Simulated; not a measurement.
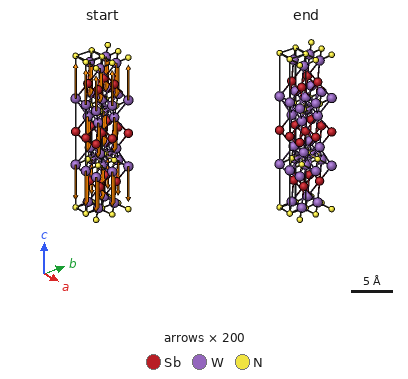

The structure of solid SbW2N (a generated structure, set up in R-3m) before (left) and after (right) a relaxation, at one scale. The orange arrows give the displacements (the part carried along by the change of the cell is left out), magnified 200 times.

The picture is a ball-and-stick view of the conventional cell (3 times the calculation's cell), repeated 2 × 2 × 1 with one cell outlined, seen slightly off an axis. Lengths and directions refer to the drawn axes.

Computed with an electronic-structure code, DFT PBE, scalar-relativistic, plane waves, PAW.

Input
```yaml
crystal:
  lattice:
    - [1.6451921965, 0.9498521575, 6.4643469562]
    - [-1.6451921965, 0.9498521575, 6.4643469562]
    - [0.0, -1.8997043151, 6.4643469562]
  atoms:
    - { symbol: Sb, position: [0.5, 0.5, 0.5] }
    - { symbol: W, position: [0.2817260291, 0.2817260291, 0.2817260291] }
    - { symbol: W, position: [0.7182739709, 0.7182739709, 0.7182739709] }
    - { symbol: "N", position: [0.0, 0.0, 0.0] }
basis:
  ecutwfc: 420
kpoints:
  mp_grid: { grid: [15, 15, 15] }
hamiltonian:
  xc: pbe
scf:
  occupations: { method: gaussian, width: 0.1 }
output:
  forces: true
  stress: true
  eigenvalues: true
relax:
  adjacent_minimum: "off"
  f_tol: 0.005
  max_steps: 80
  cell: { stress_tol: 0.05 }
```

> Describe what moved and what it gained.

The largest moves relative to the cell, 0.023 Å, are those of W2 and W3. W3 goes along +c. N and Sb stay in place. The volume changes by −0.9 %, with a = b 3.290 → 3.245 Å (−1.4 %), c 19.393 → 19.749 Å (+1.8 %). Some distances before and after: W2–W3 2.760 → 2.803 Å. The space group stays R-3m (No. 166). The energy falls by 0.9 meV per atom in 5 accepted moves (7 points after the start). The largest force component goes from 0.084 to under 0.0001 eV/Å. The pressure goes from −0.11 to −0.01 GPa. The line search rejected the trial step at point 4 of the run. At 1 point the geometry stayed and the basis and grid were re-selected for the new cell (energy shift of 0.1 meV per atom at most each time).

Cost: the PBE cell relaxation behind this (4 atoms in its input) needed 3.5 min of wall time on one thread (processor not recorded). The program was a development build.
